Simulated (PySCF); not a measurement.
**NMR shielding calculation, with input and output: C₄H₂F₄**

The run: NMR shielding calculation of C₄H₂F₄. Method and program: GIAO PBE0/pcSseg-1 NMR shielding, non-relativistic, gas phase (PySCF 2.14.0).

The geometry comes from this level: GFN2-xTB, MD frame at 250 fs, 400 K. It belongs to a series of runs on one base structure; here: MD frame at 250 fs, 400 K. Figures and captions count atoms from 1; the log counts them from 0 in places.

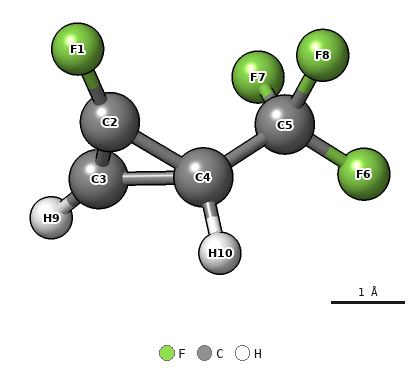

The input geometry (ball-and-stick view, seen at a tilt; atoms are numbered from 1 in the order of the input). Bond lengths as drawn: C–C 1.29 to 1.59 Å, C–F 1.31 to 1.37 Å and C–H 1.12 to 1.14 Å.

**Input**
```
{"job": {"kind": "nmr", "xc": "PBE0", "basis": "pcSseg-1", "pop": false}, "charge": 0, "multiplicity": 1}
F     -0.941100     0.740000     2.315400
C     -0.966800     0.026000     1.141300
C     -1.583900    -0.409100     0.094400
C     -0.007900    -0.614000     0.124800
C      0.880300     0.266600    -0.696200
F      1.642600    -0.276000    -1.673200
F      0.233900     1.224900    -1.316800
F      1.783900     0.919900     0.069700
H     -2.530000    -0.679800    -0.447500
H      0.206600    -1.733700     0.091700
```

The first line tells a small driver script what to run in PySCF; the rest is the geometry in Å.

Run on 1 CPU thread, shared host.

Launched with:
```bash
OMP_NUM_THREADS=1 python <driver script> task.json out
```

**What the program printed**
```
coarse grid: 9928 points
cycle   1  E = -552.0561075005  dE =  1.372e+00  |g| = 9.428e-01  |ddm| = 2.878e+00
cycle   2  E = -551.8908920783  dE =  1.652e-01  |g| = 1.428e+00  |ddm| = 1.262e+00
cycle   3  E = -552.2028993730  dE = -3.120e-01  |g| = 8.771e-02  |ddm| = 8.067e-01
cycle   4  E = -552.2039508259  dE = -1.051e-03  |g| = 5.601e-02  |ddm| = 1.074e-01
cycle   5  E = -552.2046211504  dE = -6.703e-04  |g| = 1.155e-02  |ddm| = 4.470e-02
cycle   6  E = -552.2046406294  dE = -1.948e-05  |g| = 5.720e-03  |ddm| = 1.072e-02
cycle   7  E = -552.2046481968  dE = -7.567e-06  |g| = 1.246e-03  |ddm| = 4.906e-03
final grid: 101992 points
cycle   8  E = -552.2793105201  dE = -3.958e-05  |g| = 7.825e-03  |ddm| = 2.436e-02
cycle   9  E = -552.2792936009  dE =  1.692e-05  |g| = 1.296e-02  |ddm| = 1.482e-02
cycle  10  E = -552.2793219799  dE = -2.838e-05  |g| = 8.778e-04  |ddm| = 8.738e-03
cycle  11  E = -552.2793221020  dE = -1.221e-07  |g| = 4.630e-04  |ddm| = 1.030e-03
cycle  12  E = -552.2793221441  dE = -4.207e-08  |g| = 1.452e-04  |ddm| = 4.044e-04
cycle  13  E = -552.2793221488  dE = -4.696e-09  |g| = 3.362e-05  |ddm| = 1.256e-04
cycle  14  E = -552.2793221490  dE = -2.005e-10  |g| = 9.278e-06  |ddm| = 2.694e-05
```

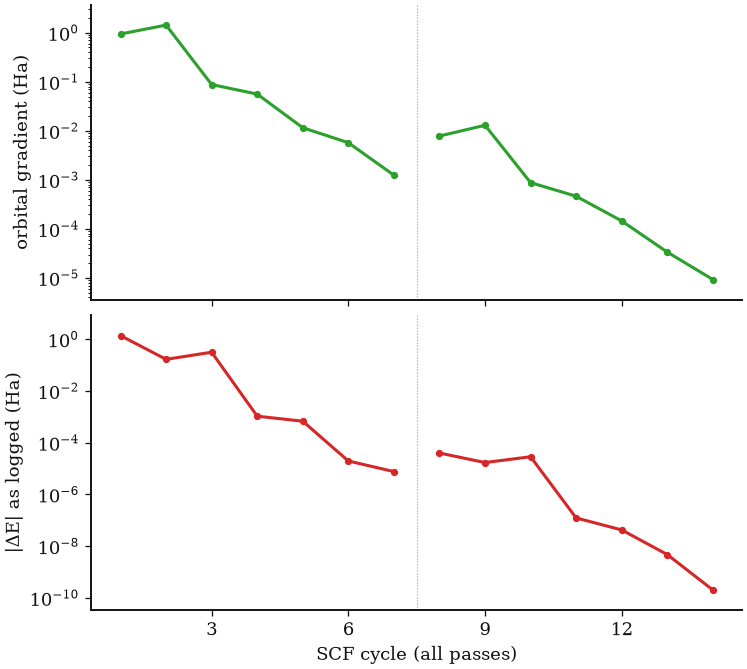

Convergence of the self-consistent field: orbital gradient and size of the energy change against the SCF cycle. The dotted line marks the change from a coarse to the final integration grid. The first 7 cycles use a coarse grid, the final grid takes over at cycle 8, and the field converges after 14 cycles in all.

```
converged SCF energy = -552.2793221490

GIAO shielding tensors (ppm)
atom      isotropic    diamagn.    paramagn.     s11        s22        s33       span
  0 F      286.695     471.277    -184.582    126.623    310.557    422.906    296.283
  1 C       31.195     251.187    -219.992    -95.715     49.598    139.703    235.418
  2 C       98.078     258.559    -160.481     11.283    115.472    167.480    156.197
  3 C      149.989     247.980     -97.991    110.720    123.706    215.541    104.821
  4 C       55.669     236.072    -180.402     51.546     56.318     59.144      7.598
  5 F      245.265     471.871    -226.606    154.985    225.014    355.796    200.811
  6 F      258.187     473.430    -215.243    176.858    273.949    323.754    146.896
  7 F      230.518     473.559    -243.041    134.941    216.661    339.954    205.013
  8 H       24.741      28.791      -4.051     22.289     23.229     28.703      6.414
  9 H       26.997      26.902       0.095     20.703     26.144     34.144     13.441
```

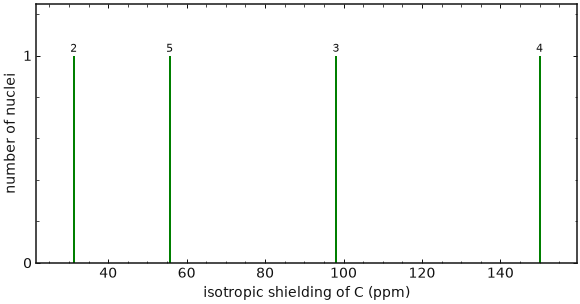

Isotropic shieldings of the carbon nuclei in this fixed geometry, labelled by atom number; shielding grows to the right, so chemical shift grows to the left. The least shielded is C2 (31.2 ppm), the most shielded C4 (150.0 ppm).

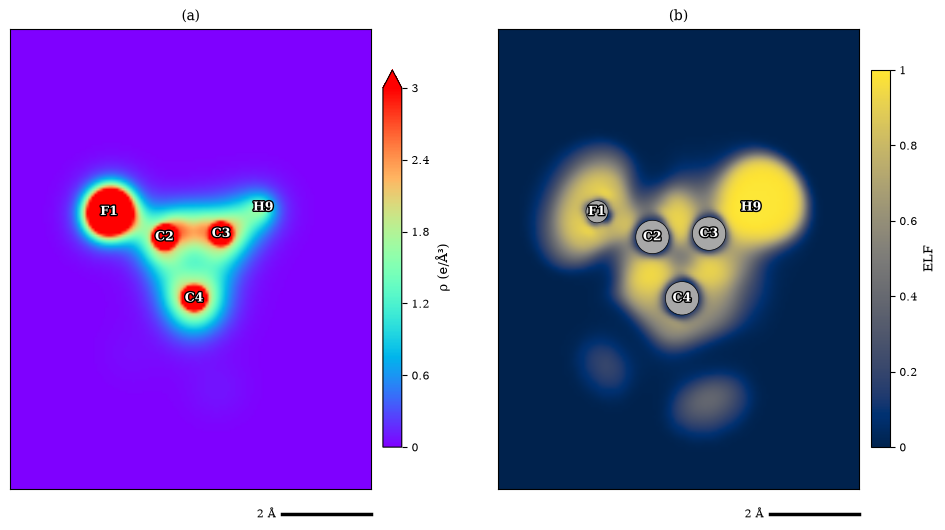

(a) electron density; (b) electron localisation function on the plane of atoms F1, C2 and C4. Grey discs, where drawn, cover atomic cores. The section cuts through F, C and H sites. C–C (1.29 Å): ρ at the midpoint is about 2.3 e/Å³; the ELF peaks at about 0.85 between the atoms; a double or triple bond. C–F (1.37 Å): ρ is about 2.1 e/Å³ halfway, with its minimum of 1.7 e/Å³ about 0.5 Å from C; the ELF peaks at about 0.85 between the atoms, which marks a polar covalent bond.

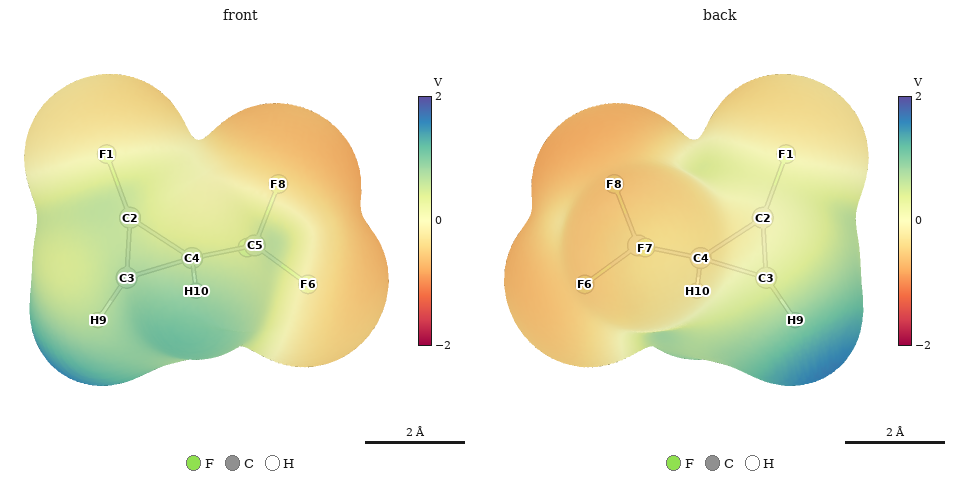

The molecular electrostatic potential painted on the density surface at 0.001 e/bohr³, seen face on and from behind; the colour scale runs from red (negative) to blue (positive).

**Key numbers**

```csv
quantity,value
outcome,converged
total energy,−552.279322 hartree
HOMO,−8.43 eV
LUMO,−0.58 eV
dipole moment,3.29 D
"isotropic shielding, F",230.5 to 286.7 ppm
"isotropic shielding, C",31.2 to 150.0 ppm
"isotropic shielding, H",24.7 to 27.0 ppm
wall time,46 s
peak memory,0.73 GiB
```

Hardware: one thread of AMD EPYC. The machine was shared with other jobs.
